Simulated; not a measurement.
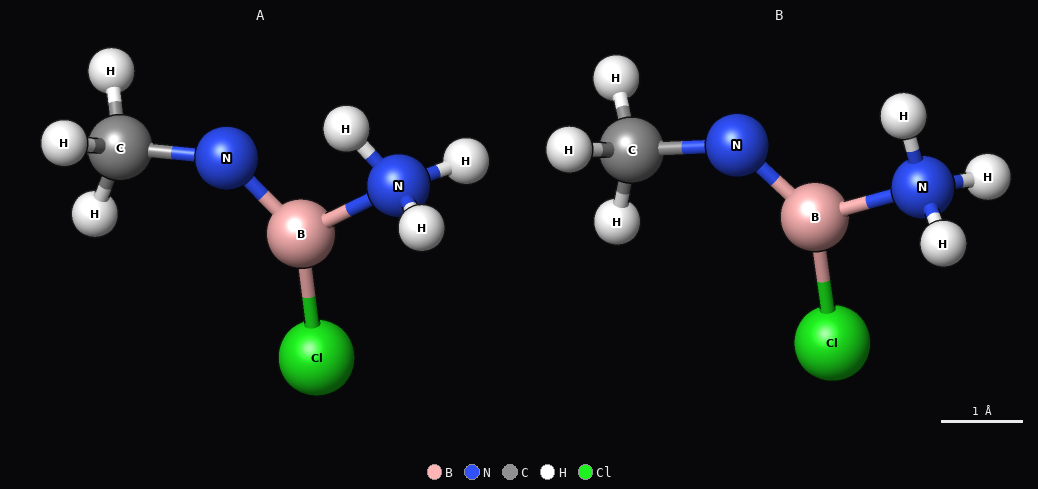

Two geometries of CH$_{6}$BClN$_{2}$ (started from a transition state, displaced along its imaginary mode), drawn at one scale. One is the start of a relaxation, the other its converged end. Style: ball-and-stick. Shown at a tilt.

The calculation used RKS PBE0-D4/def2-TZVP. Set-up: force threshold 0.005 eV/Å; at most 200 steps.

Q: Which geometry has the lower energy?

A: Structure B is the relaxed one. After 8 accepted moves (9 points after the start) the energy has fallen by 9.70 kcal/mol. The largest force component goes from 3.9 to 0.0023 eV/Å. The line search rejected the trial step at point 7 of the run, counted from 0. The largest move after the best rigid fit is that of an H atom, 0.58 Å. Largest moves by element: H 0.58 Å, B 0.24 Å, Cl 0.21 Å, N 0.20 Å, C 0.11 Å. Some distances before and after: H–N 0.970 → 1.020 Å, B–Cl 1.776 → 1.803 Å, C–N 1.403 → 1.430 Å, B–N 1.603 → 1.593 Å. Bond angles that change, for instance: B–N–H 82.2° → 102.8°, N–B–N 100.3° → 113.4°, N–B–Cl 120.4° → 109.9°. The run took 59 s on 4 threads of Intel Xeon @ 2.50GHz (shared host).
